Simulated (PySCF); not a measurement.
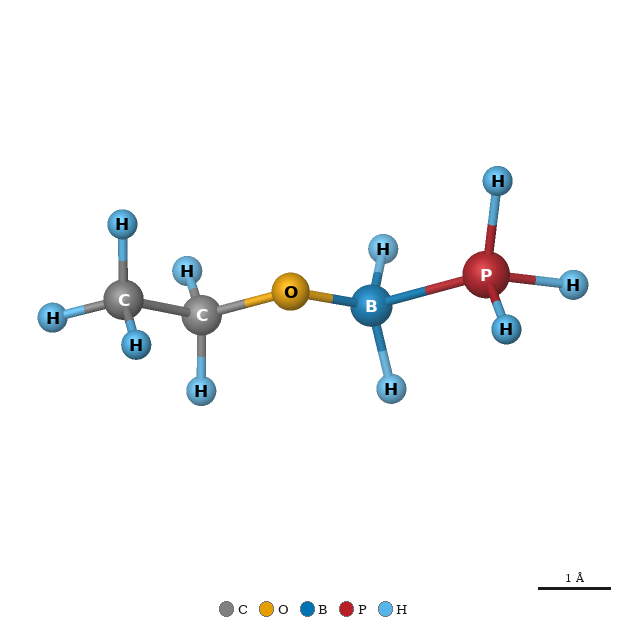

A ball-and-stick model of a molecule. Every bond is drawn as one stick, whatever its order.

Identify the structure.

It has 15 atoms: 2 carbon, 10 hydrogen, 1 boron, 1 oxygen and 1 phosphorus (C2H10BOP). As SMILES it reads `CCO[BH2-][PH3+]`. It has no ring. Among its groups: B–H bond. Coordination: 2 C tetrahedral; 1 O bent; 1 B tetrahedral; 1 P tetrahedral.

The parts below concern this one geometry. Atoms keep their numbers from picture to picture. The computed structure is the end point of a PBE0-D3(BJ)/def2-SVP optimisation. No frequency run is at hand to confirm it as a minimum.

**Shape**

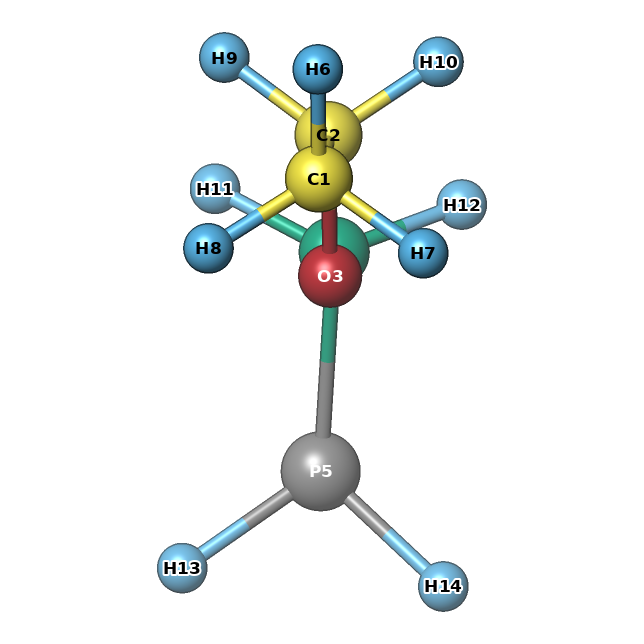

B4 lies behind O3. The molecule seen nearly along the O3–B4 bond, O3 in front. Atoms fade into the background with distance from the viewer. No frequency run is at hand to confirm it as a minimum.

What is the torsion angle C2–O3–B4–P5? The sign is positive where the front bond must turn clockwise to cover the back bond.

−176°, antiperiplanar (anti).

**Quadrupole coupling**

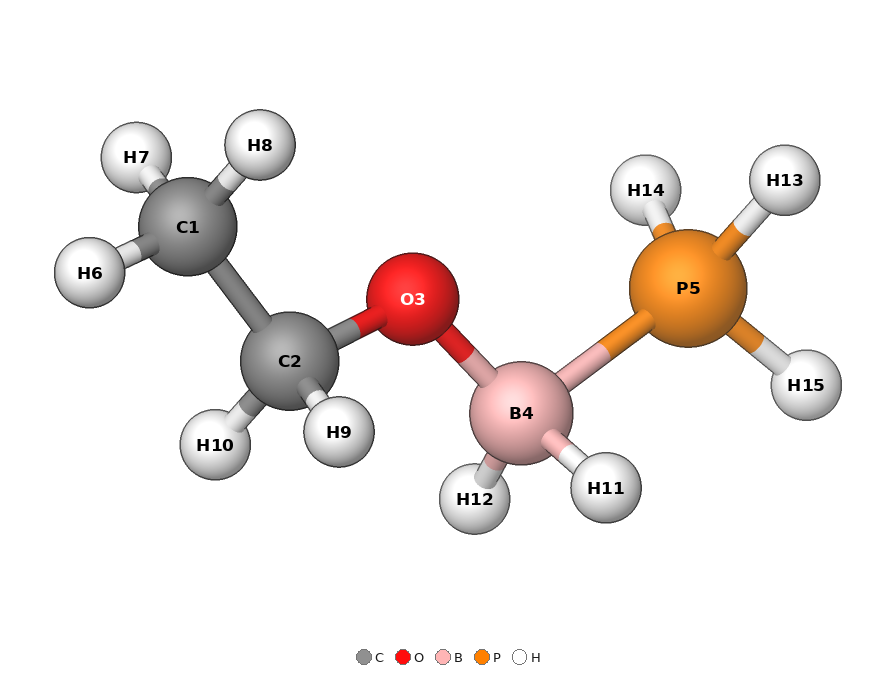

No frequency run is at hand to confirm it as a minimum. Electric field gradients from the ground-state density, PBE0/pcSseg-1 in acetone (IEF-PCM) (PySCF 2.14.0), non-relativistic apart from any core potentials.

Give the largest field-gradient component, the quadrupole coupling constant and the asymmetry for 17O at O3 (Q = −25.6 mb), 11B at B4 (Q = 40.59 mb).

```
atom  V_zz (a.u.)  e²qQ/h (MHz)     η
  O3        1.750        −10.53  0.71
  B4        0.194          1.85  0.44
```

**Polarisability**

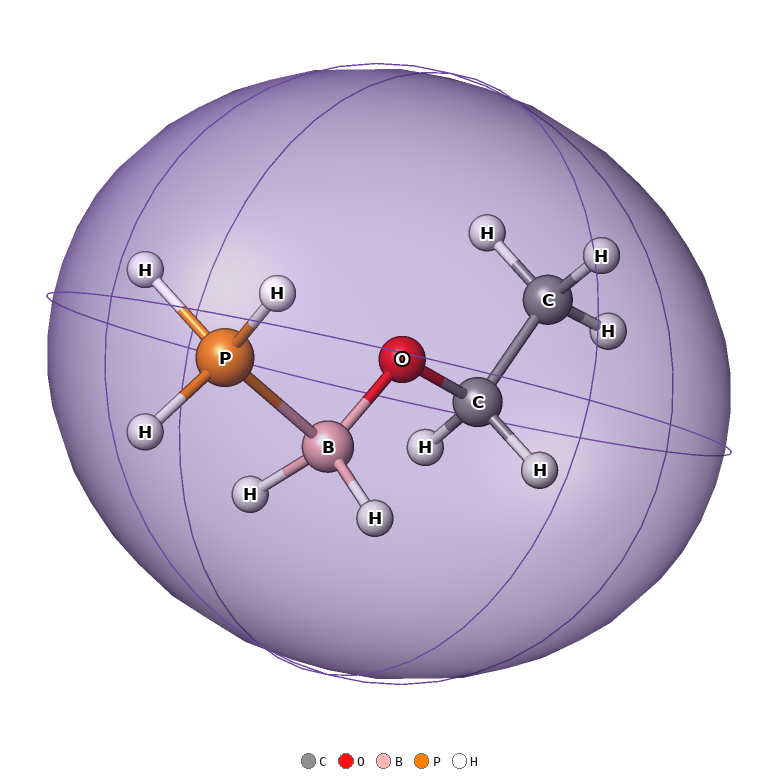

The ellipsoid shows the static dipole polarisability: its half-axes are proportional to the principal values. No frequency run is at hand to confirm it as a minimum. Computed with B3LYP/def2-SVPD (PySCF 2.14.0).

Give the principal values, the mean and the anisotropy.

Principal values 67.0, 72.5, 96.1 bohr³; mean 78.5 bohr³ (11.64 Å³); anisotropy 26.8 bohr³, so the longest axis is 1.43 times the shortest.

**Excitation**

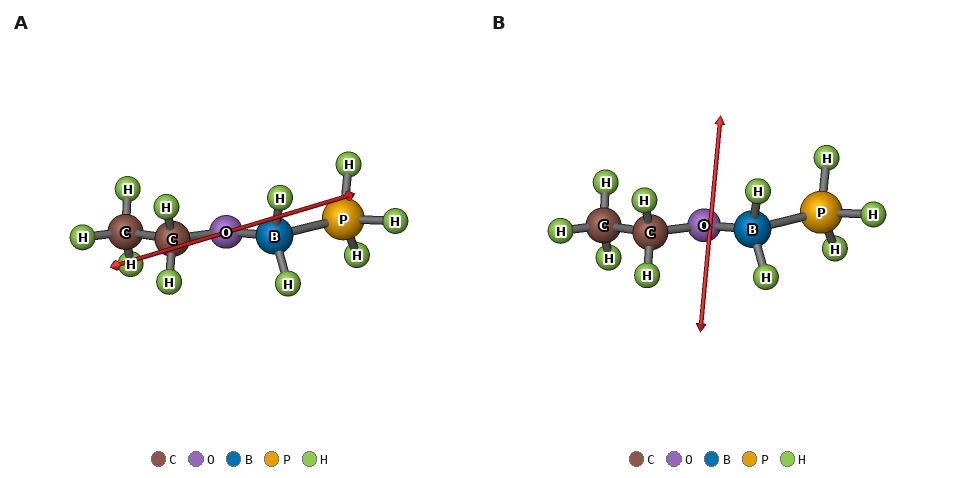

The double arrows show the directions of two transition dipoles from the ground state (lengths mean nothing). No frequency run is at hand to confirm it as a minimum. Method: TDDFT B3LYP/def2-SVPD, vertical, gas phase, core orbitals frozen in the response (PySCF 2.14.0).

One belongs to singlet state 3 and one to singlet state 4. Which is which?

A: state 3, 5.76 eV (215 nm), oscillator strength 0.027, mainly HOMO → LUMO+2 (weight 0.98).
B: state 4, 6.04 eV (205 nm), oscillator strength 0.019, mainly HOMO → LUMO+3 (weight 0.99).

**Charges**

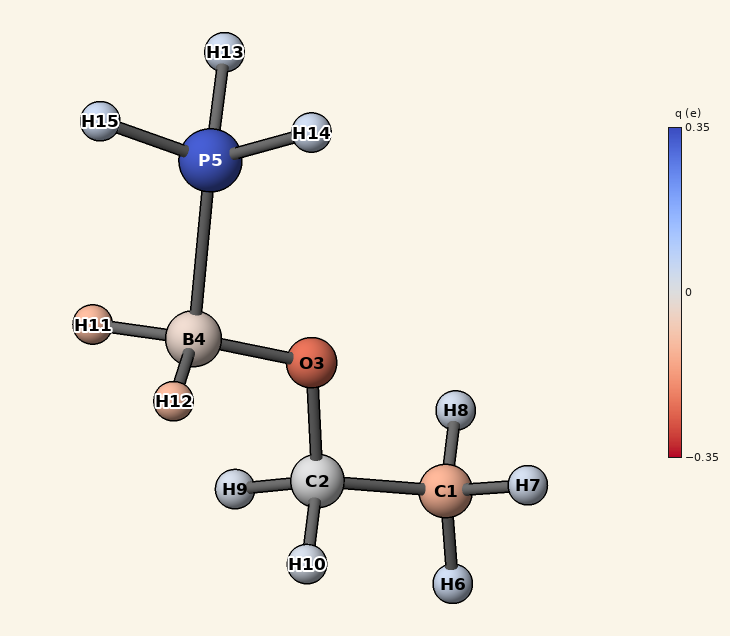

Atoms are coloured by their Hirshfeld charges. No frequency run is at hand to confirm it as a minimum. Method: PBE0/pcSseg-1 in acetone (IEF-PCM) (PySCF 2.14.0).

Which atom carries the highest charge (most positive or least negative)?

P5 (0.33 e).

And the lowest?

O3 (−0.24 e).

List the Hirshfeld charges.

| atom | value (e) |
| --- | --- |
| C1 | −0.13 |
| C2 | 0.00 |
| O3 | −0.24 |
| B4 | −0.04 |
| P5 | 0.33 |
| H6 | 0.05 |
| H7 | 0.04 |
| H8 | 0.04 |
| H9 | 0.03 |
| H10 | 0.03 |
| H11 | −0.11 |
| H12 | −0.11 |
| H13 | 0.04 |
| H14 | 0.04 |
| H15 | 0.05 |

Wall-clock times with 15 atoms in the input: TDDFT B3LYP/def2-SVPD, 27 s; PBE0/pcSseg-1 NMR shielding, 27 s; PBE0-D3(BJ)/def2-SVP geometry optimisation, 71 s. They ran on one thread of Intel Xeon Platinum 8259CL. This isn't a like-for-like benchmark. The hosts were shared, so the times are rough.
